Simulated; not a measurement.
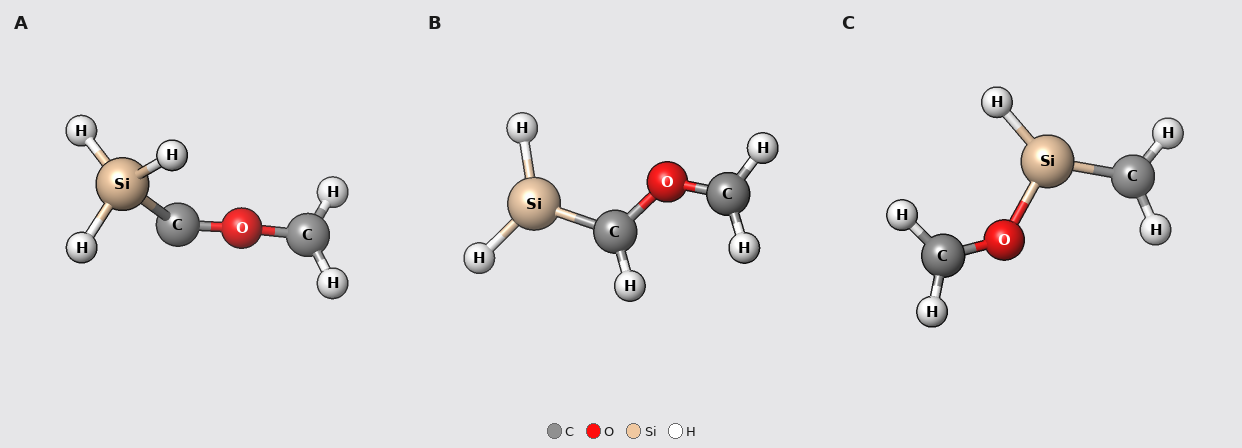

3 stationary structures of one formula. The species has charge +1 and is a spin singlet. Geometries: PBE0-D4/def2-TZVP. Electronic energies: RHF-CCSD(T) (frozen core)/def2-TZVPP, without zero-point energy. No frequency run is at hand to confirm each as a minimum. Each is one conformer, not always the lowest.

Which structure is the most stable?

Answer. C is lowest; B lies 96.8 kJ/mol above it, A lies 294.8 kJ/mol above it.

Time and hardware: 3 timed runs behind this (CCSD(T)/def2-TZVPP; inputs of 9 atoms) took 42 to 45 s of wall time each, on 2 threads of Intel Xeon. The hosts were shared, so the times are rough. The program was a development build.
